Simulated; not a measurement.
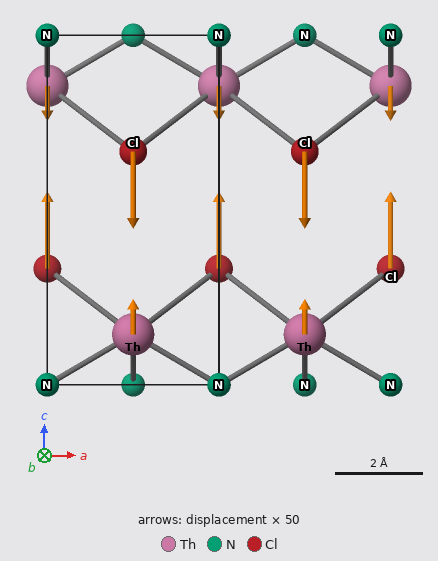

A relaxation of crystalline ThNCl (built on the PbFCl type) (coarse preliminary run). The starting structure is drawn; orange arrows show the displacements (the part carried along by the change of the cell is left out), magnified 50 times.

Style: ball-and-stick. Shown: the cell of the calculation, repeated 2 × 1 × 1 with one cell outlined, along the b axis.

Case: volume 21.418 Å^3/atom.

The calculation used DFT PBEsol, scalar-relativistic, plane waves, PAW. (plane-wave cutoff 420 eV; k-point mesh 4 × 4 × 4; occupations gaussian; smearing width 0.05 eV; no spin polarisation; cell relaxed at fixed volume; force threshold 0.01 eV/Å; at most 40 steps)

Question: Atoms of which element are displaced furthest, and by how much?

Answer: Chlorine: up to 0.036 Å, against 0.016 Å for thorium.

Question: What happened in the run?

Answer: The energy falls by 1.1 meV per atom in 4 accepted moves (6 points after the start). Largest force component: 0.31 eV/Å at the start, 0.00073 eV/Å at the end. Pressure: −0.59 GPa at the start and −1.99 GPa at the end. The line search rejected the trial step at point 1 of the run. The SCF was repeated once at an unchanged geometry on a basis and grid sized afresh for the cell, which shifted the energy by less than 0.05 meV per atom at most. The largest moves relative to the cell, 0.036 Å, are those of Cl atoms. By element the largest moves are Cl 0.036 Å, Th 0.016 Å. N stays in place. The drawn cell changes at constant volume: a = b 3.981 → 3.995 Å (+0.4 %), c 8.107 → 8.050 Å (−0.7 %). Near-neighbour distances that change, for instance: Cl–Th 3.865 → 3.890 Å, Cl–Th 3.202 → 3.215 Å, N–Th 2.309 → 2.319 Å. The space group stays P4/nmm (No. 129). The run took about 60 core-seconds on a shared host.
